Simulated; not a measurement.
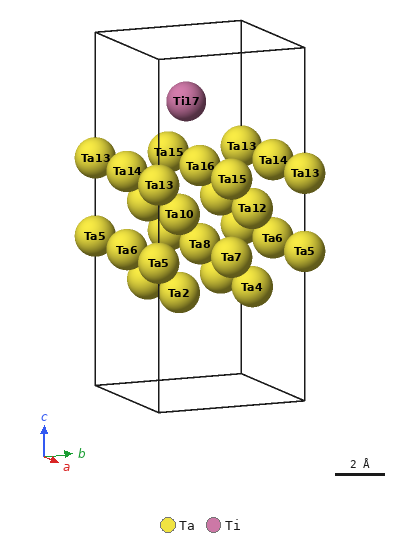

**Figure 1.** The starting structure (spheres-only view of the cell of the calculation, with the vacuum cut short, seen slightly off an axis; atoms are numbered from 1 in the order of the input). An atom can appear more than once, as a periodic image.

Geometry relaxation of Ta$_{16}$Ti (part 1 of 2)

Ta$_{16}$Ti (slab, 17 atoms in the cell), computed with DFT PBE-D3(BJ), scalar-relativistic, plane waves, PAW, PAW set soft_1, no spin polarisation.

The input holds or restrains some coordinates. It belongs to a series of runs on one base structure; here: end point B relaxed. Figures and captions count atoms from 1; the log counts them from 0 in places.

### Log
```
Engine: dft, aarch64-unknown-linux-gnu
Pseudopotentials: kind: paw
Pseudopotential: Ta, paw, valence charge 13, recommended cutoff 420 eV (normal), [file]
Pseudopotential: Ti, paw, valence charge 12, recommended cutoff 420 eV (normal), [file]
Functional definition: PBE
  parameter kappa = 0.804
  parameter beta = 0.06672455060314922
  exchange = pbe_x(kappa = kappa, mu = beta*pi^2/3)
  correlation = pbe_c(beta = beta)
Crystal: 17 atoms, lattice volume = 787.305 Å³
Basis set: ecut = 420 eV, 15325 PW (Γ), exchange–correlation on 90×90×250 points (8 copies of the dense FFT grid, shifted against one another)
Bands: 132, of which v1, the nominal top of the filled ones, is band 110 counted from 1 (109 counted from 0)
Symmetry: 2 space group operations
Space group: Cm (ITA 8), of the structure as read, at distance tolerance 9.2e-5 Å
k-points: 4 of 9 (time reversal used)
Non-local potential: Ta, projectors of the file, l = 0: 3, l = 1: 2, l = 2: 2, l = 3: 1
Non-local potential: Ti, projectors of the file, l = 0: 3, l = 1: 2, l = 2: 3, l = 3: 1
PAW form: soft (Blöchl's): semilocal exchange-correlation on the pseudo side does not see the compensation charge
PAW one-centre angular grid: Ta, 590 points (default); XC on 64 Gauss nodes
PAW one-centre angular grid: Ti, 590 points (default); XC on 64 Gauss nodes
Initial density: superposition of atomic densities (neutral atoms: chi_scale 0, normalization atom)
Initial wavefunctions: pseudopotential atomic-orbital guess
Functional: x = pbe(κ = 0.804, μ = 0.2195149727645171), c = pbe(β = 0.06672455060314922)
SCF iter   1: F=—  HF=-161441.886673 eV  |F-HF|=—  |Δ(HF+E_count)|=         —  Δρ=6.18e-2  dr2=3.32e2  ethr=3.10e-3  ⟨swp⟩=10.0  Hψ=2569  notcnv=0
preconditioner: auto → LDOS  [insulator: Δε(μ)=0.058 eV  Ē_g=4.133 eV  σ=0.050 eV  W_gap=0.52  n_scr=152 (ndim 8)  ℏωp=12.1 eV  f_vac=0.443  D(μ)=17.99/eV (n_scr^D=110)  ε∞_Penn≈9.6  β→1.0]
SCF iter   2: F=—  HF=-161603.492456 eV  |F-HF|=—  |Δ(HF+E_count)|=    1.62e2  Δρ=2.38e-1  dr2=2.98e3  ethr=3.10e-3  ⟨swp⟩=18.0  Hψ=5051  notcnv=0  defer=53  recentre
SCF iter   3: F=—  HF=-161432.203384 eV  |F-HF|=—  |Δ(HF+E_count)|=    1.71e2  Δρ=5.42e-2  dr2=2.02e2  ethr=3.10e-3  ⟨swp⟩=20.2  Hψ=3935  notcnv=0  defer=53
SCF iter   4: F=—  HF=-161420.430127 eV  |F-HF|=—  |Δ(HF+E_count)|=    1.18e1  Δρ=3.92e-2  dr2=4.87e1  ethr=3.10e-3  ⟨swp⟩=12.2  Hψ=2028  notcnv=0  defer=38
SCF iter   5: F=—  HF=-161420.880042 eV  |F-HF|=—  |Δ(HF+E_count)|=   4.50e-1  Δρ=4.05e-2  dr2=4.92e1  ethr=3.10e-3  ⟨swp⟩=11.5  Hψ=1925  notcnv=0  defer=50
SCF iter   6: F=—  HF=-161419.097794 eV  |F-HF|=—  |Δ(HF+E_count)|=    1.78e0  Δρ=2.08e-2  dr2=1.00e1  ethr=3.10e-3  ⟨swp⟩=9.0  Hψ=1273  notcnv=0  defer=37
SCF iter   7: F=—  HF=-161422.938578 eV  |F-HF|=—  |Δ(HF+E_count)|=    3.84e0  Δρ=1.10e-1  dr2=3.62e2  ethr=3.10e-3  ⟨swp⟩=6.2  Hψ=1186  notcnv=0  defer=33  recentre
SCF iter   8: F=—  HF=-161419.000407 eV  |F-HF|=—  |Δ(HF+E_count)|=    3.94e0  Δρ=1.14e-2  dr2=4.62e0  ethr=3.10e-3  ⟨swp⟩=6.0  Hψ=784  notcnv=0  defer=42
SCF iter   9: F=—  HF=-161419.017817 eV  |F-HF|=—  |Δ(HF+E_count)|=   1.74e-2  Δρ=1.09e-2  dr2=3.33e0  ethr=2.10e-3  ⟨swp⟩=2.2  Hψ=593  notcnv=0  defer=35
SCF iter  10: F=—  HF=-161419.022316 eV  |F-HF|=—  |Δ(HF+E_count)|=   4.50e-3  Δρ=9.75e-3  dr2=2.72e0  ethr=1.51e-3  ⟨swp⟩=2.0  Hψ=527  notcnv=0  defer=35
SCF iter  11: F=—  HF=-161419.214426 eV  |F-HF|=—  |Δ(HF+E_count)|=   1.92e-1  Δρ=2.19e-2  dr2=1.60e1  ethr=1.24e-3  ⟨swp⟩=5.5  Hψ=714  notcnv=0  defer=42  recentre
SCF iter  12: F=—  HF=-161418.998637 eV  |F-HF|=—  |Δ(HF+E_count)|=   2.16e-1  Δρ=1.28e-3  dr2=2.11e-2  ethr=1.24e-3  ⟨swp⟩=6.2  Hψ=748  notcnv=0  defer=32
SCF iter  13: F=—  HF=-161419.003137 eV  |F-HF|=—  |Δ(HF+E_count)|=   4.50e-3  Δρ=3.30e-3  dr2=1.60e-1  ethr=9.61e-6  ⟨swp⟩=5.8  Hψ=1208  notcnv=0  defer=33
SCF iter  14: F=—  HF=-161418.997979 eV  |F-HF|=—  |Δ(HF+E_count)|=   5.16e-3  Δρ=1.46e-3  dr2=7.35e-2  ethr=9.61e-6  ⟨swp⟩=3.8  Hψ=947  notcnv=0  defer=33
SCF iter  15: F=—  HF=-161418.997054 eV  |F-HF|=—  |Δ(HF+E_count)|=   9.25e-4  Δρ=1.05e-3  dr2=3.35e-2  ethr=9.61e-6  ⟨swp⟩=1.2  Hψ=502  notcnv=0  defer=33
SCF iter  16: F=—  HF=-161418.996926 eV  |F-HF|=—  |Δ(HF+E_count)|=   1.28e-4  Δρ=7.05e-4  dr2=1.41e-2  ethr=9.61e-6  ⟨swp⟩=1.0  Hψ=492  notcnv=0  defer=33
SCF iter  17: F=—  HF=-161418.996877 eV  |F-HF|=—  |Δ(HF+E_count)|=   4.86e-5  Δρ=3.86e-4  dr2=1.46e-3  ethr=6.39e-6  ⟨swp⟩=1.2  Hψ=493  notcnv=0  defer=33
SCF iter  18: F=—  HF=-161418.996848 eV  |F-HF|=—  |Δ(HF+E_count)|=   2.96e-5  Δρ=1.46e-4  dr2=2.91e-4  ethr=6.63e-7  ⟨swp⟩=3.5  Hψ=607  notcnv=0  defer=33
SCF iter  19: F=—  HF=-161418.996864 eV  |F-HF|=—  |Δ(HF+E_count)|=   1.65e-5  Δρ=1.02e-4  dr2=3.99e-4  ethr=1.32e-7  ⟨swp⟩=3.2  Hψ=653  notcnv=0  defer=33
SCF iter  20: F=-161418.996845 eV  HF=-161418.996862 eV  |F-HF|=1.65e-5  |Δ(HF+E_count)|=   2.41e-6  Δρ=2.94e-5  dr2=1.94e-5  ethr=1.02e-8  ⟨swp⟩=8.0  Hψ=1844  notcnv=0
WARN: dispersion: an atom stands within reach of a switch of its C6 between two reference coordination numbers of its element: through that C6 alone, e_disp changes by 0.025 eV or more while the distances to its neighbours run over a stretch of 0.05 Å that contains this geometry (sites counted from 0 in the run's list of atoms or, in a supercell that it derives, in that cell's: here a list of 17) — site 16 (Ti): coordination number 0.789 (about 0.69 to 0.89 with every neighbour 0.05 Å farther or nearer), switch near 0.915 between the references 0.000 (weight 0.86) and 1.830 (weight 0.14), e_disp changing by some 0.09 eV. This is how the published method behaves, and the energy and the forces stay consistent. Where you compare this geometry's total energy with another's, compare their components.e_disp too, and, where the geometries are yours to choose, keep both on one side of the switch, which a site's coordination number tells: a relaxation that ends in reach of it can search the other side under relax.adjacent_minimum: search, except where no move that the cell, the constraints and the symmetry allow carries the atom there
SCF 1 converged in 20 iterations: F = -161418.996845 eV  dr2 = 1.94e-5
  greatest PAW one-centre occupation: 0.999 electrons in one spin orbital (limit 2), on the Ta atom at site 9 (counted from 0), in its partial waves of l = 0
relax step   1: F+E_penalty+E_count = -161418.99684548 eV  Δ(F+E_penalty+E_count) = +0.000e0 eV  max|allowed force component| = 1.735e0 eV/Å  Δτ_max = 0.0000 Å  (20 SCF iters, dr2 threshold 2.25e-5 eV, accepted)
Initial density: handed on by an earlier stage of this run
Initial wavefunctions: those handed on with the density
SCF iter   1: F=—  HF=-161419.443758 eV  |F-HF|=—  |Δ(HF+E_count)|=         —  Δρ=1.84e-2  dr2=1.18e1  ethr=3.10e-3  ⟨swp⟩=8.0  Hψ=1284  notcnv=0  defer=33
preconditioner: auto → LDOS  [metal: Δε(μ)=0.013 eV  Ē_g=3.033 eV  σ=0.050 eV  W_gap=0.15  n_scr=152 (ndim 8)  ℏωp=12.1 eV  f_vac=0.452  D(μ)=35.21/eV (n_scr^D=296)  β→1.0]
SCF iter   2: F=—  HF=-161419.360260 eV  |F-HF|=—  |Δ(HF+E_count)|=   8.35e-2  Δρ=1.01e-2  dr2=1.16e0  ethr=3.10e-3  ⟨swp⟩=2.8  Hψ=652  notcnv=0  defer=31
SCF iter   3: F=—  HF=-161419.354035 eV  |F-HF|=—  |Δ(HF+E_count)|=   6.23e-3  Δρ=8.51e-3  dr2=2.01e0  ethr=5.28e-4  ⟨swp⟩=6.8  Hψ=1168  notcnv=0  defer=35
SCF iter   4: F=—  HF=-161419.330179 eV  |F-HF|=—  |Δ(HF+E_count)|=   2.39e-2  Δρ=1.36e-3  dr2=1.93e-2  ethr=5.28e-4  ⟨swp⟩=2.0  Hψ=589  notcnv=0  defer=31
SCF iter   5: F=—  HF=-161419.334189 eV  |F-HF|=—  |Δ(HF+E_count)|=   4.01e-3  Δρ=9.39e-4  dr2=9.60e-3  ethr=8.77e-6  ⟨swp⟩=3.0  Hψ=647  notcnv=0  defer=31
SCF iter   6: F=—  HF=-161419.335821 eV  |F-HF|=—  |Δ(HF+E_count)|=   1.63e-3  Δρ=8.00e-4  dr2=3.72e-3  ethr=4.36e-6  ⟨swp⟩=2.0  Hψ=912  notcnv=0  defer=31
SCF iter   7: F=—  HF=-161419.335546 eV  |F-HF|=—  |Δ(HF+E_count)|=   2.75e-4  Δρ=2.49e-4  dr2=6.11e-4  ethr=1.69e-6  ⟨swp⟩=2.0  Hψ=531  notcnv=0  defer=31
SCF iter   8: F=—  HF=-161419.335557 eV  |F-HF|=—  |Δ(HF+E_count)|=   1.06e-5  Δρ=1.98e-4  dr2=6.60e-4  ethr=2.78e-7  ⟨swp⟩=2.5  Hψ=556  notcnv=0  defer=31
[...]
WARN: dispersion: an atom stands within reach of a switch of its C6 between two reference coordination numbers of its element: through that C6 alone, e_disp changes by 0.025 eV or more while the distances to its neighbours run over a stretch of 0.05 Å that contains this geometry (sites counted from 0 in the run's list of atoms or, in a supercell that it derives, in that cell's: here a list of 17) — site 16 (Ti): coordination number 1.014 (about 0.89 to 1.14 with every neighbour 0.05 Å farther or nearer), switch near 0.915 between the references 1.830 (weight 0.81) and 0.000 (weight 0.19), e_disp changing by some 0.13 eV. This is how the published method behaves, and the energy and the forces stay consistent. Where you compare this geometry's total energy with another's, compare their components.e_disp too, and, where the geometries are yours to choose, keep both on one side of the switch, which a site's coordination number tells: a relaxation that ends in reach of it can search the other side under relax.adjacent_minimum: search, except where no move that the cell, the constraints and the symmetry allow carries the atom there
  greatest PAW one-centre occupation: 0.999 electrons in one spin orbital (limit 2), on the Ta atom at site 4 (counted from 0), in its partial waves of l = 0
relax step   2: F+E_penalty+E_count = -161419.33552351 eV  Δ(F+E_penalty+E_count) = -3.387e-1 eV  max|allowed force component| = 1.293e0 eV/Å  Δτ_max = 0.1949 Å  (9 SCF iters, dr2 threshold 1.00e-4 eV, accepted)
preconditioner: auto → LDOS  [metal: Δε(μ)=0.060 eV  Ē_g=3.016 eV  σ=0.050 eV  W_gap=0.46  n_scr=152 (ndim 8)  ℏωp=12.1 eV  f_vac=0.458  D(μ)=26.31/eV (n_scr^D=202)  β→1.0]
relax step   3: F+E_penalty+E_count = -161419.80330973 eV  Δ(F+E_penalty+E_count) = -4.678e-1 eV  max|allowed force component| = 2.841e0 eV/Å  Δτ_max = 0.1949 Å  (9 SCF iters, dr2 threshold 1.00e-4 eV, accepted)
preconditioner: auto → LDOS  [metal: Δε(μ)=0.027 eV  Ē_g=2.981 eV  σ=0.050 eV  W_gap=0.29  n_scr=152 (ndim 8)  ℏωp=12.1 eV  f_vac=0.462  D(μ)=21.21/eV (n_scr^D=152)  β→1.0]
relax step   4: F+E_penalty+E_count = -161420.42318454 eV  Δ(F+E_penalty+E_count) = -6.199e-1 eV  max|allowed force component| = 3.029e0 eV/Å  Δτ_max = 0.1949 Å  (7 SCF iters, dr2 threshold 1.00e-4 eV, accepted)
preconditioner: auto → LDOS  [metal: Δε(μ)=0.023 eV  Ē_g=2.994 eV  σ=0.050 eV  W_gap=0.26  n_scr=152 (ndim 8)  ℏωp=12.1 eV  f_vac=0.466  D(μ)=24.79/eV (n_scr^D=200)  β→1.0]
relax step   5: F+E_penalty+E_count = -161421.07521764 eV  Δ(F+E_penalty+E_count) = -6.520e-1 eV  max|allowed force component| = 2.953e0 eV/Å  Δτ_max = 0.1939 Å  (7 SCF iters, dr2 threshold 1.00e-4 eV, accepted)
preconditioner: auto → LDOS  [metal: Δε(μ)=0.011 eV  Ē_g=3.029 eV  σ=0.050 eV  W_gap=0.12  n_scr=152 (ndim 8)  ℏωp=12.1 eV  f_vac=0.471  D(μ)=32.93/eV (n_scr^D=270)  β→1.0]
relax step   6: F+E_penalty+E_count = -161421.67925022 eV  Δ(F+E_penalty+E_count) = -6.040e-1 eV  max|allowed force component| = 2.766e0 eV/Å  Δτ_max = 0.1936 Å  (7 SCF iters, dr2 threshold 1.00e-4 eV, accepted)
eigensolver tolerance schedule calibrated: the retry pair's looser diagonalisation under-reported the residual by θ = 0.16 (0.29/decade); ethr = c·dr2/N_el runs at the constant in force after the calibration composes with the one it found (an armed cap, an earlier calibration), c = 1.2e-2
preconditioner: auto → LDOS  [metal: Δε(μ)=0.003 eV  Ē_g=3.067 eV  σ=0.050 eV  W_gap=0.03  n_scr=152 (ndim 8)  ℏωp=12.1 eV  f_vac=0.476  D(μ)=29.22/eV (n_scr^D=234)  β→1.0]
relax step   7: F+E_penalty+E_count = -161422.21236987 eV  Δ(F+E_penalty+E_count) = -5.331e-1 eV  max|allowed force component| = 2.232e0 eV/Å  Δτ_max = 0.1949 Å  (6 SCF iters, dr2 threshold 1.00e-4 eV, accepted)
preconditioner: auto → LDOS  [metal: Δε(μ)=0.021 eV  Ē_g=3.119 eV  σ=0.050 eV  W_gap=0.24  n_scr=152 (ndim 8)  ℏωp=12.1 eV  f_vac=0.481  D(μ)=20.86/eV (n_scr^D=144)  β→1.0]
relax step   8: F+E_penalty+E_count = -161422.68720451 eV  Δ(F+E_penalty+E_count) = -4.748e-1 eV  max|allowed force component| = 2.030e0 eV/Å  Δτ_max = 0.2000 Å  (6 SCF iters, dr2 threshold 1.00e-4 eV, accepted)
preconditioner: auto → LDOS  [metal: Δε(μ)=0.037 eV  Ē_g=3.147 eV  σ=0.050 eV  W_gap=0.40  n_scr=152 (ndim 8)  ℏωp=12.1 eV  f_vac=0.485  D(μ)=19.83/eV (n_scr^D=120)  β→1.0]
relax step   9: F+E_penalty+E_count = -161423.14064434 eV  Δ(F+E_penalty+E_count) = -4.534e-1 eV  max|allowed force component| = 1.457e0 eV/Å  Δτ_max = 0.1960 Å  (6 SCF iters, dr2 threshold 1.00e-4 eV, accepted)
preconditioner: auto → LDOS  [metal: Δε(μ)=0.050 eV  Ē_g=3.198 eV  σ=0.050 eV  W_gap=0.45  n_scr=152 (ndim 8)  ℏωp=12.1 eV  f_vac=0.489  D(μ)=15.02/eV (n_scr^D=74)  β→1.0]
relax step  10: F+E_penalty+E_count = -161423.45885177 eV  Δ(F+E_penalty+E_count) = -3.182e-1 eV  max|allowed force component| = 6.878e-1 eV/Å  Δτ_max = 0.1982 Å  (7 SCF iters, dr2 threshold 1.00e-4 eV, accepted)
preconditioner: auto → LDOS  [metal: Δε(μ)=0.042 eV  Ē_g=3.338 eV  σ=0.050 eV  W_gap=0.40  n_scr=152 (ndim 8)  ℏωp=12.1 eV  f_vac=0.500  D(μ)=17.03/eV (n_scr^D=94)  β→1.0]
relax step  11: F+E_penalty+E_count = -161423.62433734 eV  Δ(F+E_penalty+E_count) = -1.655e-1 eV  max|allowed force component| = 5.102e-1 eV/Å  Δτ_max = 0.2000 Å  (8 SCF iters, dr2 threshold 1.00e-4 eV, accepted)
eigensolver tolerance schedule calibrated: the retry pair's looser diagonalisation under-reported the residual by θ = 0.14 (0.21/decade); ethr = c·dr2/N_el runs at the constant in force after the calibration composes with the one it found (an armed cap, an earlier calibration), c = 2.3e-2
preconditioner: auto → LDOS  [insulator: Δε(μ)=0.090 eV  Ē_g=3.266 eV  σ=0.050 eV  W_gap=0.76  n_scr=152 (ndim 8)  ℏωp=12.1 eV  f_vac=0.500  D(μ)=7.40/eV (n_scr^D=26)  ε∞_Penn≈14.8  β→1.0]
relax step  12: F+E_penalty+E_count = -161423.67817492 eV  Δ(F+E_penalty+E_count) = -5.384e-2 eV  max|allowed force component| = 5.127e-1 eV/Å  Δτ_max = 0.1788 Å  (6 SCF iters, dr2 threshold 5.80e-5 eV, accepted)
preconditioner: auto → LDOS  [insulator: Δε(μ)=0.069 eV  Ē_g=3.251 eV  σ=0.050 eV  W_gap=0.61  n_scr=152 (ndim 8)  ℏωp=12.1 eV  f_vac=0.499  D(μ)=7.84/eV (n_scr^D=30)  ε∞_Penn≈14.9  β→1.0]
relax step  13: F+E_penalty+E_count = -161423.69607181 eV  Δ(F+E_penalty+E_count) = -1.790e-2 eV  max|allowed force component| = 9.844e-2 eV/Å  Δτ_max = 0.0312 Å  (5 SCF iters, dr2 threshold 1.00e-4 eV, accepted)
preconditioner: auto → LDOS  [insulator: Δε(μ)=0.060 eV  Ē_g=3.254 eV  σ=0.050 eV  W_gap=0.52  n_scr=152 (ndim 8)  ℏωp=12.1 eV  f_vac=0.499  D(μ)=8.63/eV (n_scr^D=40)  ε∞_Penn≈14.9  β→1.0]
relax step  14: F+E_penalty+E_count = -161423.69744335 eV  Δ(F+E_penalty+E_count) = -1.372e-3 eV  max|allowed force component| = 2.131e-2 eV/Å  Δτ_max = 0.0137 Å  (9 SCF iters, accepted)
```

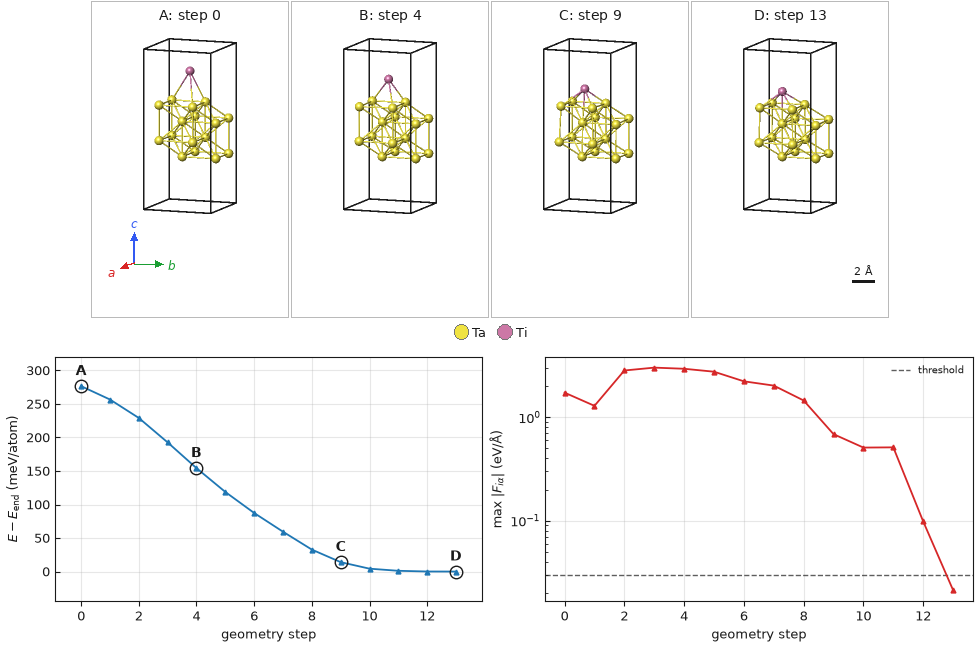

**Figure 2.** Frames of the restrained relaxation (ball-and-stick view of the cell of the calculation, with the vacuum cut short (origin shifted), seen slightly off an axis) above the curves, on which the letters mark them (the first geometry is step 0 here and step 1 in the log).

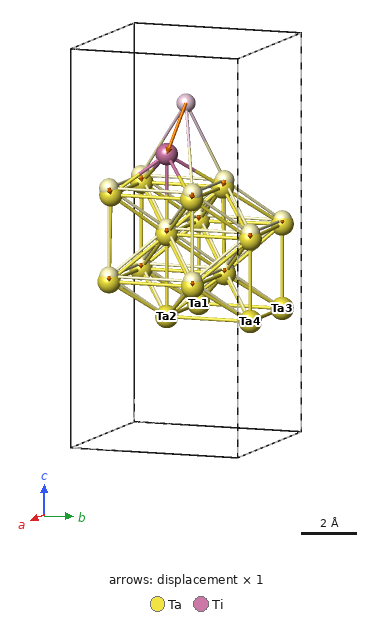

**Figure 3.** Start (faint) and end (solid) with the displacements as orange arrows, at true length (ball-and-stick view of the cell of the calculation, with the vacuum cut short (origin shifted), seen slightly off an axis). Over 13 geometry steps the energy falls by 277 meV per atom. The largest force component left free by the constraints goes from 1.7 to 0.021 eV/Å. The largest move is that of Ti17, 2.03 Å. Largest moves by element: Ti 2.03 Å, Ta 0.27 Å. The lattice vectors keep their values. Distances before and after: Ta10–Ti17 4.710 → 3.004 Å, Ta13–Ti17 4.322 → 2.653 Å, Ta14–Ti17 3.876 → 2.653 Å, Ta16–Ti17 3.373 → 2.653 Å. New near contacts form: Ta10–Ti17 (4.71 → 3.00 Å), Ta13–Ti17 (4.32 → 2.65 Å). Among the angles that change: Ta14–Ti17–Ta15 74.3° → 117.5°, Ta14–Ti17–Ta16 53.8° → 74.4°. (Atoms are counted from 1 in the order of the input.)

```
NSCF: frozen V_eff on 4 k-points
the band table was solved once a step of the walk had ended and its energy, with any forces and stress, was formed, with the checks that follow a solve (2833 applications of the Hamiltonian). They found nothing against the state; the energy, forces and stress were not computed again (output.eigenvalues in the input reference)
Free energy (F): -161423.697443 eV
Harris-Foulkes:  -161423.697443 eV  (|F-HF|=8.41e-9)
Internal energy: -161423.686529 eV  (E = F + TS)
E sigma→0 (E₀):  -161423.691986 eV
Entropy (-TS):   -0.010914 eV (-0.642 meV/atom)
Fermi energy:    5.064619 eV
--- Per-component energies (eV) ---
[...]
  E_band       = -4797.594386
  E_kinetic    = 6560.514831
  E_local      = -126930.445662  (includes V_loc(G=0)·N_el)
  E_nonlocal   = -112.803245
  E_hartree    = 60684.998178
  E_xc         = -5239.475359
  E_vxc        = -3861.019675  (∫ρ·V_xc dr)
  E_paw        = -133916.622518  (= ΣΔE_a)
  E_vpaw       = -1823.851199  (= ΣTr[D̂ρ^β])
  E_aug_tail   = 0.001412  (compensation charges beyond the density's cutoff)
  E_ewald      = 37537.199320
  E_disp       = -7.053485  (pairwise vdW)
  E_smearing   = -0.010914  (= −TS)
  E_closure    = -0.000000  (closes the sum)
  Σ components = -161423.697443   (vs F -161423.697443, Δ=0.00e0)
--- Forces (eV/Å), atoms counted from 1 ---
  atom   1  Ta    -0.00012441     0.00006880    -0.12067186
  atom   2  Ta    -0.00039021     0.00039021     0.16949281
  atom   3  Ta    -0.00025210     0.00025210     0.08541460
  atom   4  Ta    -0.00006880     0.00012441    -0.12067186
  atom   5  Ta    -0.00025914     0.00025914    -0.00008834
  atom   6  Ta     0.00165149     0.00218181    -0.00022360
  atom   7  Ta    -0.00218181    -0.00165149    -0.00022360
  atom   8  Ta     0.00439398    -0.00439398     0.00000181
  atom   9  Ta    -0.00020308     0.00138412    -0.01551658
  atom  10  Ta     0.00221220    -0.00221220     0.01905343
  atom  11  Ta    -0.00185666     0.00185666     0.00974217
  atom  12  Ta    -0.00138412     0.00020308    -0.01551658
  atom  13  Ta    -0.00007951     0.00007951     0.00289904
  atom  14  Ta    -0.00079145     0.00294996     0.00239045
  atom  15  Ta    -0.00294996     0.00079145     0.00239045
  atom  16  Ta     0.00203789    -0.00203789     0.00297210
  atom  17  Ti     0.00024746    -0.00024746    -0.02131308
  max |Σ_I F_I| component: 1.31e-4 eV/Å
--- Band table (eV) ---
```

Time and hardware: the PBE-D3(BJ) relaxation behind this (17 atoms in its input) needed 3.7 min of wall time on 4 threads of Arm Neoverse V2, with a peak memory of 2.1 GiB. Launch command: `dft run input.yaml --threads 4 --pin off --max-ram 10240MiB --backend cpu --events-out ev --progress --plain --runs-dir out`. The host was shared with other jobs. The program was a development build.
